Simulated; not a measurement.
# WBr3: one candidate structure

Where does WBr3 go from the start given, BiF3 (D0_3) type (Fm-3m, No. 225)?

Computed with an electronic-structure code (DFT PBE, scalar-relativistic, plane waves, PAW, unless a step's input says otherwise).

2 further runs of the same task are left out: 2 set aside as unsound or not needed.

## Step 1: The system as given

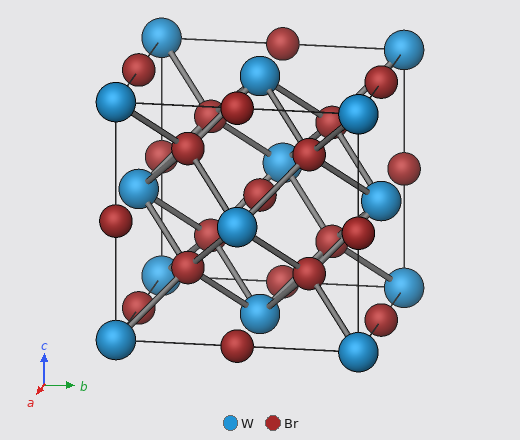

Start, viewed slightly off an axis; tungsten blue, bromine red. Atoms on the faces are drawn again on the opposite ones. The cell drawn here is the conventional one.

As a file:

```cif
data_structure
_symmetry_space_group_name_H-M 'Fm-3m'
_symmetry_Int_Tables_number 225
_cell_length_a 7.8280
_cell_length_b 7.8280
_cell_length_c 7.8280
_cell_angle_alpha 90.000
_cell_angle_beta 90.000
_cell_angle_gamma 90.000
_cell_volume 479.68
loop_
_atom_site_label
_atom_site_type_symbol
_atom_site_symmetry_multiplicity
_atom_site_Wyckoff_symbol
_atom_site_fract_x
_atom_site_fract_y
_atom_site_fract_z
_atom_site_occupancy
W1 W 4 a 0.00000 0.00000 0.00000 1
Br1 Br 4 b 0.50000 0.00000 0.00000 1
Br2 Br 8 c 0.25000 0.75000 0.75000 1
```

## Step 2: A first look at the start

input.yaml

```yaml
crystal:
  lattice:
    - [0.0, 3.9140079779, 3.9140079779]
    - [3.9140079779, 0.0, 3.9140079779]
    - [3.9140079779, 3.9140079779, 0.0]
  atoms:
    - { symbol: W, position: [0.0, 0.0, 0.0] }
    - { symbol: Br, position: [0.5, 0.5, 0.5] }
    - { symbol: Br, position: [0.25, 0.25, 0.25] }
    - { symbol: Br, position: [0.75, 0.75, 0.75] }
basis:
  ecutwfc: 420
kpoints:
  mp_grid: { grid: [4, 4, 4] }
hamiltonian:
  xc: pbe
scf:
  occupations: { method: gaussian, width: 0.1 }
  lower_state_search: "off"
output:
  forces: true
  stress: true
  eigenvalues: true
```

Started as:

```bash
dft run input.yaml --threads 1 --pin off --max-ram 2560MiB --backend cpu --events-out ev --progress --plain --runs-dir out
```

Standard output, shortened:

```text
[...]
SCF converged after 7 iterations
Free energy (F): -18727.855601 eV
[...]
E sigma→0 (E₀):  -18727.820544 eV
Entropy (-TS):   -0.070114 eV (-17.529 meV/atom)
Fermi energy:    5.367350 eV
[...]
--- Forces (eV/Å), atoms counted from 1 ---
  atom   1  W     -0.00000000     0.00000000     0.00000000
  atom   2  Br     0.00000000     0.00000000     0.00000000
  atom   3  Br     0.00000000    -0.00000000    -0.00000000
  atom   4  Br     0.00000000    -0.00000000    -0.00000000
[...]
--- Stress (GPa, compression-positive) ---
      -10.531917       0.000000       0.000000
        0.000000     -10.531917       0.000000
       -0.000000       0.000000     -10.531917
  P = ⅓ Tr σ = -10.5319 GPa (-105.319 kbar)
--- Band table (eV; the first three rows and the last of 8) ---
  k-point 0: bands = ["-69.7067", "-33.8491", "-33.8491", "-33.8491", "-9.9100", "-9.1992", "-8.0622", "1.6555", "1.6555", "1.6555", "2.5421", "2.5421", "2.5421", "4.0634", "4.0634", "4.0634", "4.7968", "4.9370", "4.9370", "6.0579", "6.0579", "6.0579"]
[...]
```

Run time: 1.4 s. Hardware: 1 thread of Intel Xeon Platinum 8488C (Sapphire Rapids), shared host; peak memory 0.39 GiB.

The probe gives pressure -10.5 GPa, largest force 0.00 eV/Å, gap on this mesh none (metal). With stress or forces this large, a rough relaxation on a coarse mesh goes ahead of the careful one.

## Step 3: Coarse relaxation

input.yaml

```yaml
crystal:
  lattice:
    - [0.0, 3.9140079779, 3.9140079779]
    - [3.9140079779, 0.0, 3.9140079779]
    - [3.9140079779, 3.9140079779, 0.0]
  atoms:
    - { symbol: W, position: [0.0, 0.0, 0.0], spin: 3.62 }
    - { symbol: Br, position: [0.5, 0.5, 0.5], spin: -0.31 }
    - { symbol: Br, position: [0.25, 0.25, 0.25], spin: -0.27 }
    - { symbol: Br, position: [0.75, 0.75, 0.75], spin: -0.27 }
basis:
  ecutwfc: 420
kpoints:
  mp_grid: { grid: [4, 4, 4] }
hamiltonian:
  xc: pbe
scf:
  occupations: { method: gaussian, width: 0.1 }
  lower_state_search: "off"
output:
  forces: true
  stress: true
  eigenvalues: true
  populations: true
magnetization:
  spin_polarized: true
relax:
  adjacent_minimum: "off"
  f_tol: 0.04
  max_steps: 70
  cell: { stress_tol: 0.4 }
```

Started as:

```bash
dft run input.yaml --threads 1 --pin off --max-ram 2560MiB --backend cpu --events-out ev --progress --plain --runs-dir out
```

Standard output:

```text
Warning: RAYON_NUM_THREADS=1 ignored (pool sized by the plan → 1); use --threads N
Engine: dft, x86_64-unknown-linux-gnu
Pseudopotentials: kind: paw
Pseudopotential: W, paw, valence charge 14, recommended cutoff 420 eV (normal), W.paw
Pseudopotential: Br, paw, valence charge 7, recommended cutoff 420 eV (normal), Br.paw
Functional definition: PBE
  parameter kappa = 0.804
  parameter beta = 0.06672455060314922
  exchange = pbe_x(kappa = kappa, mu = beta*pi^2/3)
  correlation = pbe_c(beta = beta)
Crystal: 4 atoms, lattice volume = 119.921 Å³
Basis set: ecut = 420 eV, 2397 PW (Γ), exchange–correlation on 80×80×80 points (8 copies of the dense FFT grid, shifted against one another)
Bands: 24, of which v1, the nominal top of the filled ones, is band 18 counted from 1 (17 counted from 0)
Symmetry: 48 space group operations
Space group: Fm-3m (ITA 225), of the structure as read, at distance tolerance 4.9e-5 Å
Magnetic group: BNS 225.116 (UNI 1618), of the structure as read, at distance tolerance 4.9e-5 Å
k-points: 8 of 64
Non-local potential: W, projectors of the file, l = 0: 3, l = 1: 2, l = 2: 2, l = 3: 1
Non-local potential: Br, projectors of the file, l = 0: 2, l = 1: 2, l = 2: 2
PAW form: soft (Blöchl's): semilocal exchange-correlation on the pseudo side does not see the compensation charge
PAW one-centre angular grid: W, 590 points (default); XC on 64 Gauss nodes
PAW one-centre angular grid: Br, 110 points (default); XC on 64 Gauss nodes
Initial density: superposition of atomic densities (chi_scale 0.1, normalization cell, long waves kept (reshape's long-wave potential 0.00 eV rms))
Starting moments: Σ|m| = 4.47 μB on 4 of 4 sites
Initial wavefunctions: pseudopotential atomic-orbital guess
Functional: x = pbe(κ = 0.804, μ = 0.2195149727645171), c = pbe(β = 0.06672455060314922)
SCF iter   1: F=—  HF=-18728.669991 eV  |F-HF|=—  |Δ(HF+E_count)|=         —  Δρ=3.81e-2 (↑3.81e-2 ↓3.70e-2)  dr2=1.66e0  dr2_m=1.38e0  M=3.000 μB ∫|m|=3.699 μB  β_m=0.30  ethr=3.10e-3  ⟨swp⟩=6.9  Hψ=1900  notcnv=0
preconditioner: auto → none  [insulator: Δε(μ)=0.123 eV  Ē_g=7.514 eV  σ=0.100 eV  W_gap=0.53  n_scr=14 (ndim 8)  ℏωp=17.6 eV  f_vac=0.000  D(μ)=4.31/eV (n_scr^D=26)  ε∞_Penn≈6.5]
SCF iter   2: F=—  HF=-18729.051510 eV  |F-HF|=—  |Δ(HF+E_count)|=   3.82e-1  Δρ=2.98e-2 (↑2.82e-2 ↓2.98e-2)  dr2=4.59e0  dr2_m=5.35e-1  M=3.052 μB ∫|m|=4.830 μB  β_m=0.30  ethr=3.10e-3  ⟨swp⟩=2.8  Hψ=666  notcnv=0  defer=18
preconditioner: auto → Kerker (q_TF=auto, 2.222 Å⁻¹)  [metal: Δε(μ)=0.041 eV  Ē_g=7.081 eV  σ=0.100 eV  W_gap=0.22  n_scr=14 (ndim 8)  ℏωp=17.6 eV  f_vac=0.000  D(μ)=5.57/eV (n_scr^D=58)]
spin=Collinear: Kerker preconditioning applied to the charge; magnetization (m = ρ↑ − ρ↓) channel mixes plain (no charge-response kernel on spin).
SCF iter   3: F=—  HF=-18728.935128 eV  |F-HF|=—  |Δ(HF+E_count)|=   1.16e-1  Δρ=2.01e-2 (↑1.94e-2 ↓2.01e-2)  dr2=3.31e-1  dr2_m=3.78e-1  M=3.000 μB ∫|m|=4.083 μB  β_m=0.30  ethr=3.10e-3  ⟨swp⟩=2.1  Hψ=507  notcnv=0  defer=18
SCF iter   4: F=—  HF=-18729.053239 eV  |F-HF|=—  |Δ(HF+E_count)|=   1.18e-1  Δρ=1.48e-2 (↑1.48e-2 ↓1.32e-2)  dr2=6.74e-1  dr2_m=1.65e-1  M=3.000 μB ∫|m|=4.607 μB  β_m=0.30  ethr=9.45e-4  ⟨swp⟩=2.5  Hψ=727  notcnv=0  defer=18
SCF iter   5: F=—  HF=-18729.056162 eV  |F-HF|=—  |Δ(HF+E_count)|=   2.92e-3  Δρ=9.59e-3 (↑9.40e-3 ↓9.59e-3)  dr2=2.15e-2  dr2_m=9.65e-2  M=3.000 μB ∫|m|=4.404 μB  β_m=0.30  ethr=9.45e-4  ⟨swp⟩=1.5  Hψ=422  notcnv=0  defer=18
SCF iter   6: F=—  HF=-18729.088294 eV  |F-HF|=—  |Δ(HF+E_count)|=   3.21e-2  Δρ=7.32e-3 (↑7.32e-3 ↓6.82e-3)  dr2=1.35e-3  dr2_m=5.48e-2  M=3.000 μB ∫|m|=4.389 μB  β_m=0.30  ethr=6.15e-5  ⟨swp⟩=2.9  Hψ=672  notcnv=0  defer=18
Mixer restart at iter 6: flushing history
spin-set hold released at iteration 6 (site moments contracting): the magnetisation degrees of freedom join the quasi-Newton model from the next iteration; the mixer history was flushed
SCF iter   7: F=—  HF=-18729.107481 eV  |F-HF|=—  |Δ(HF+E_count)|=   1.92e-2  Δρ=5.20e-3 (↑5.20e-3 ↓4.92e-3)  dr2=1.99e-4  dr2_m=2.81e-2  M=3.000 μB ∫|m|=4.433 μB  β_m=0.65  ethr=3.86e-6  ⟨swp⟩=2.0  Hψ=633  notcnv=0  defer=18
SCF iter   8: F=—  HF=-18729.133069 eV  |F-HF|=—  |Δ(HF+E_count)|=   2.56e-2  Δρ=5.41e-4 (↑5.00e-4 ↓5.41e-4)  dr2=1.10e-3  dr2_m=2.01e-4  M=3.000 μB ∫|m|=4.535 μB  β_m=0.63  ethr=5.67e-7  ⟨swp⟩=3.2  Hψ=879  notcnv=0  defer=18
SCF iter   9: F=—  HF=-18729.133425 eV  |F-HF|=—  |Δ(HF+E_count)|=   3.56e-4  Δρ=5.64e-4 (↑5.64e-4 ↓2.92e-4)  dr2=3.43e-4  dr2_m=1.92e-4  M=3.000 μB ∫|m|=4.572 μB  β_m=0.81  ethr=5.67e-7  ⟨swp⟩=2.0  Hψ=616  notcnv=0  defer=18
SCF iter  10: F=—  HF=-18729.133679 eV  |F-HF|=—  |Δ(HF+E_count)|=   2.55e-4  Δρ=3.09e-4 (↑3.09e-4 ↓1.12e-4)  dr2=1.63e-4  dr2_m=4.65e-5  M=3.000 μB ∫|m|=4.588 μB  β_m=0.91  ethr=5.67e-7  ⟨swp⟩=2.2  Hψ=578  notcnv=0  defer=18
SCF iter  11: F=—  HF=-18729.133728 eV  |F-HF|=—  |Δ(HF+E_count)|=   4.89e-5  Δρ=6.41e-5 (↑6.41e-5 ↓2.95e-5)  dr2=8.91e-6  dr2_m=1.95e-6  M=3.000 μB ∫|m|=4.595 μB  β_m=0.84  ethr=4.67e-7  ⟨swp⟩=2.1  Hψ=477  notcnv=0  defer=18
SCF iter  12: F=—  HF=-18729.133728 eV  |F-HF|=—  |Δ(HF+E_count)|=   1.79e-7  Δρ=5.01e-6 (↑5.01e-6 ↓4.36e-6)  dr2=1.05e-7  dr2_m=1.18e-8  M=3.000 μB ∫|m|=4.597 μB  β_m=0.92  ethr=2.55e-8  ⟨swp⟩=2.2  Hψ=537  notcnv=0  defer=18
iter 13 did not close the SCF: its close was put off until two iterations running show no level that it waits for move by more than its bar (scf_convergence_deferred on its scf_iter line)
SCF iter  13: F=-18729.133728 eV  HF=-18729.133728 eV  |F-HF|=7.64e-10  |Δ(HF+E_count)|=   8.49e-8  Δρ=8.03e-7 (↑8.03e-7 ↓6.45e-7)  dr2=3.51e-9  dr2_m=1.57e-10  M=3.000 μB ∫|m|=4.597 μB  β_m=0.96  ethr=2.86e-10  ⟨swp⟩=8.6  Hψ=1650  notcnv=0
iter 14 did not close the SCF: its close was put off until two iterations running show no level that it waits for move by more than its bar (scf_convergence_deferred on its scf_iter line)
SCF iter  14: F=-18729.133728 eV  HF=-18729.133728 eV  |F-HF|=7.28e-11  |Δ(HF+E_count)|=   2.38e-9  Δρ=2.31e-7 (↑2.31e-7 ↓1.66e-7)  dr2=3.04e-10  dr2_m=1.48e-11  M=3.000 μB ∫|m|=4.597 μB  β_m=0.98  ethr=1.00e-11  ⟨swp⟩=1.1  Hψ=1012  notcnv=0
SCF iter  15: F=-18729.133728 eV  HF=-18729.133728 eV  |F-HF|=7.28e-12  |Δ(HF+E_count)|=  1.38e-10  Δρ=3.23e-8 (↑3.23e-8 ↓2.57e-8)  dr2=2.30e-12  dr2_m=3.51e-13  M=3.000 μB ∫|m|=4.597 μB  ethr=1.00e-12  ⟨swp⟩=1.0  Hψ=987  notcnv=0
SCF 1 converged in 15 iterations: F = -18729.133728 eV  dr2 = 2.30e-12
relax step   1: F+E_penalty+E_count = -18729.13372791 eV  Δ(F+E_penalty+E_count) = +0.000e0 eV  max|allowed force component| = 1.619e-17 eV/Å  Δτ_max = 0.0000 Å  P = -7.690 GPa  Ω = 119.921 Å³  (15 SCF iters, dr2 threshold 1.00e-7 eV, accepted)
[... 20 lines left out ...]
relax step   2: F+E_penalty+E_count = -18729.86205092 eV  Δ(F+E_penalty+E_count) = -7.283e-1 eV  max|allowed force component| = 8.095e-17 eV/Å  Δτ_max = 0.0000 Å  P = -5.701 GPa  Ω = 103.224 Å³  energy of the carried Pulay correction = +1.781e-3 eV  (9 SCF iters, dr2 threshold 4.00e-7 eV, accepted)
[... 16 lines left out ...]
relax step   3: F+E_penalty+E_count = -18730.14647115 eV  Δ(F+E_penalty+E_count) = -2.844e-1 eV  max|allowed force component| = 9.714e-17 eV/Å  Δτ_max = 0.0000 Å  P = +0.838 GPa  Ω = 88.153 Å³  energy of the carried Pulay correction = +3.635e-3 eV  (9 SCF iters, dr2 threshold 4.00e-7 eV, accepted)
[... 13 lines left out ...]
relax step   4: F+E_penalty+E_count = -18730.14953169 eV  Δ(F+E_penalty+E_count) = -3.061e-3 eV  max|allowed force component| = 7.864e-17 eV/Å  Δτ_max = 0.0000 Å  P = +0.018 GPa  Ω = 89.374 Å³  energy of the carried Pulay correction = +3.475e-3 eV  (6 SCF iters, dr2 threshold 4.00e-7 eV, accepted)
[... 11 lines left out ...]
relax step   5: F+E_penalty+E_count = -18730.14643486 eV  Δ(F+E_penalty+E_count) = +3.097e-3 eV  max|allowed force component| = 6.708e-17 eV/Å  Δτ_max = 0.0000 Å  P = +0.005 GPa  Ω = 89.374 Å³  stress off target by 5.40e-3 GPa  SCF on the basis re-selected at this cell (its energy is not comparable with the rows above)  (5 SCF iters)
basis re-selected at this cell: Δ(F+E_penalty+E_count) = +3.097e-3 eV, ΔP = -0.013 GPa vs the last step (what re-selecting the basis moved, of the pressure what is left beyond the Pulay correction that the steps carried, after the strain that the cell walked since its last selection, with what the two solves' SCF thresholds leave and, on support functions, any second-order correction that the steps lacked; it is no measure of the basis error at this ecutwfc). The dense FFT grid was sized anew with the basis: this SCF ran on 36×36×36 points, the steps before it on 40×40×40, so part of this shift can come from that change (see relax.cell in the input reference). This SCF's stress stands 5.40e-3 GPa from its target on what of the cell is left free (relax.cell.stress_tol is 4.00e-1 GPa) and its largest allowed force component is 6.71e-17 eV/Å (relax.f_tol is 4.00e-2 eV/Å): within both
SCF converged after 5 iterations
Magnetization: 3.0000 μB (19.0000 up, 16.0000 down)
Absolute magnetization: 3.4037 μB (∫|ρ↑−ρ↓|, with the PAW one-centre terms)
Spin contamination: 0.1339 ħ² per cell (⟨S²⟩ above its minimum at these occupations)
Per-site moments (μB) at R_I (Å): [(2.624072842960907, 1.2676979564953899), (0.006276535258386692, 1.2676979564953905), (-0.09288368792747825, 1.2676979564953912), (-0.09288368792747777, 1.2676979564953899)]
Free energy (F): -18730.146435 eV
Harris-Foulkes:  -18730.146435 eV  (|F-HF|=5.38e-10)
Internal energy: -18730.126412 eV  (E = F + TS)
E sigma→0 (E₀):  -18730.136424 eV
Entropy (-TS):   -0.020023 eV (-5.006 meV/atom)
Fermi energy:    9.611669 eV
--- Per-component energies (eV) ---
  E_band       = -209.596006
  E_kinetic    = 845.278263
  E_local      = -1501.283441  (includes V_loc(G=0)·N_el)
  E_nonlocal   = 216.168188
  E_hartree    = 467.567178
  E_xc         = -1054.458021
  E_vxc        = -542.285700  (∫ρ·V_xc dr)
  E_paw        = -15304.703842  (= ΣΔE_a)
  E_vpaw       = -162.607758  (= ΣTr[D̂ρ^β])
  E_aug_tail   = -0.000046  (compensation charges beyond the density's cutoff)
  E_ewald      = -2398.694691
  E_smearing   = -0.020023  (= −TS)
  E_closure    = 0.000000  (closes the sum)
  Σ components = -18730.146435   (vs F -18730.146435, Δ=0.00e0)
--- Forces (eV/Å), atoms counted from 1 ---
  atom   1  W      0.00000000    -0.00000000    -0.00000000
  atom   2  Br     0.00000000     0.00000000     0.00000000
  atom   3  Br    -0.00000000     0.00000000    -0.00000000
  atom   4  Br     0.00000000    -0.00000000     0.00000000
  max |Σ_I F_I| component: 5.55e-17 eV/Å
--- Stress (GPa, compression-positive) ---
        0.005403      -0.000000       0.000000
       -0.000000       0.005403       0.000000
        0.000000       0.000000       0.005403
  P = ⅓ Tr σ = 0.0054 GPa (0.054 kbar)
--- Band table (eV; the first three rows and the last of 16) ---
  k-point 0 ↑: bands = ["-65.8158", "-30.1973", "-30.1973", "-30.1973", "-7.4017", "-5.6511", "-4.1566", "4.0863", "4.0863", "4.0863", "5.5143", "5.5143", "5.5143", "7.6859", "7.6859", "7.6859", "7.7735", "7.7735", "9.0728", "10.2185", "10.2185", "10.2185", "15.8795", "15.8795"]
  k-point 1 ↑: bands = ["-65.8158", "-30.1980", "-30.1974", "-30.1974", "-7.1022", "-5.8393", "-4.4242", "4.0097", "4.0408", "4.0408", "5.3369", "5.3369", "5.5860", "7.4426", "7.4453", "7.4453", "8.5022", "8.5022", "9.5892", "10.3339", "10.3339", "11.0968", "14.9662", "14.9662"]
  k-point 2 ↑: bands = ["-65.8158", "-30.1986", "-30.1975", "-30.1975", "-6.5000", "-6.3055", "-4.7107", "3.6523", "3.9331", "3.9331", "5.3984", "5.3984", "6.0074", "7.1187", "7.1187", "8.1874", "9.1047", "9.1407", "9.1407", "10.5334", "10.5334", "11.2499", "14.4173", "14.4173"]
  k-point 7 ↓: bands = ["-64.5984", "-28.5511", "-28.5511", "-28.5506", "-6.3189", "-6.3189", "-5.1437", "2.7756", "4.4840", "4.4840", "4.7806", "6.5852", "7.0552", "7.9142", "8.1737", "8.1737", "10.6138", "10.9036", "10.9036", "11.0332", "11.1060", "12.3804", "15.9198", "15.9198"]
--- Relaxed structure (4 steps of the walk, 4 accepted, 1 SCFs on fresh bases) ---
  F+E_penalty+E_count = -18730.14643486 eV   max|allowed force component| = 6.708e-17 eV/Å   (the final SCF, on the basis selected at the relaxed cell)
  cell:  # Å, volume = 89.3745 Å³
    - [2.547685622357062e-34, 3.5486339705878915, 3.5486339705878915]
    - [3.548633970587891, 1.1974124671395368e-33, 3.5486339705878915]
    - [3.548633970587891, 3.5486339705878915, 9.935975464146399e-34]
  atoms:
    - { symbol: W, position: [-1.2826897733523742e-34, 1.0648503513045185e-34, 1.6209815817090445e-34] }
    - { symbol: Br, position: [0.5000000000000002, 0.5, 0.4999999999999999] }
    - { symbol: Br, position: [0.2500000000000001, 0.25, 0.24999999999999994] }
    - { symbol: Br, position: [0.7500000000000003, 0.7500000000000001, 0.7500000000000002] }
--- Löwdin populations: 4 sites ---
  site symbol       q [e]    m [muB]
     0      W     13.2170     3.1728
     1     Br      7.3732     0.0040
     2     Br      7.0806    -0.1102
     3     Br      7.0806    -0.1102
  spilling = 0.007102 (of n_electrons = 35.000000)
```

It took 16 s on 1 thread of Intel Xeon Platinum 8488C (Sapphire Rapids), shared host; peak memory 0.43 GiB.

Step by step:

| step | energy from step 1 (eV/cell) | largest force component (eV/Å) | pressure (GPa) | volume (Å³) |
| --- | --- | --- | --- | --- |
| 1 | 0.0000 | 0.0000 | -7.69 | 119.92 |
| 2 | -0.7283 | 0.0000 | -5.70 | 103.22 |
| 3 | -1.0127 | 0.0000 | 0.84 | 88.15 |
| 4 | -1.0158 | 0.0000 | 0.02 | 89.37 |
| 5 | -1.0127 | 0.0000 | 0.01 | 89.37 |

Step 1 is the start. Step 5 repeats the geometry before it on a plane-wave basis chosen anew for that cell, so its energy need not be comparable with the rows above.

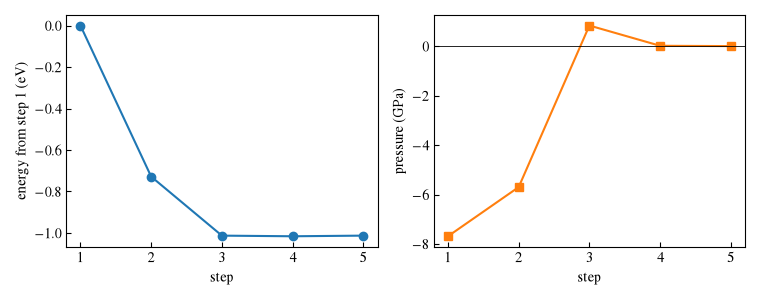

Energy and pressure along the relaxation.

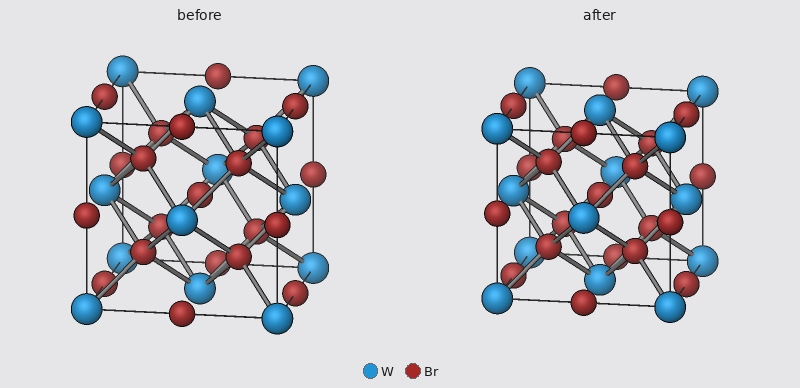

Before and after, at one scale.

Lengths and angles in the start's conventional setting:

|  | before | after | change |
| --- | --- | --- | --- |
| a (Å) | 7.828 | 7.097 | -9.3 % |
| b (Å) | 7.828 | 7.097 | -9.3 % |
| c (Å) | 7.828 | 7.097 | -9.3 % |
| volume (Å³/atom) | 29.98 | 22.34 | -25.5 % |
| shortest distance (Å) | 3.390 | 3.073 | -9.3 % |
| space group (0.01 Å) | Fm-3m | Fm-3m | same |

The run keeps the 48 symmetry operations of the start, so it could not have lowered the symmetry.

By site:

```tsv
atom	moment in the atom's sphere (μB)	Löwdin electrons
W1	2.62	13.22
Br2	0.01	7.37
Br3	-0.09	7.08
Br4	-0.09	7.08
```

The Löwdin counts miss 0.25 of the 35 electrons, which the atomic orbitals do not span, so they are no charges.

(Part 1 of 3 ends here.)
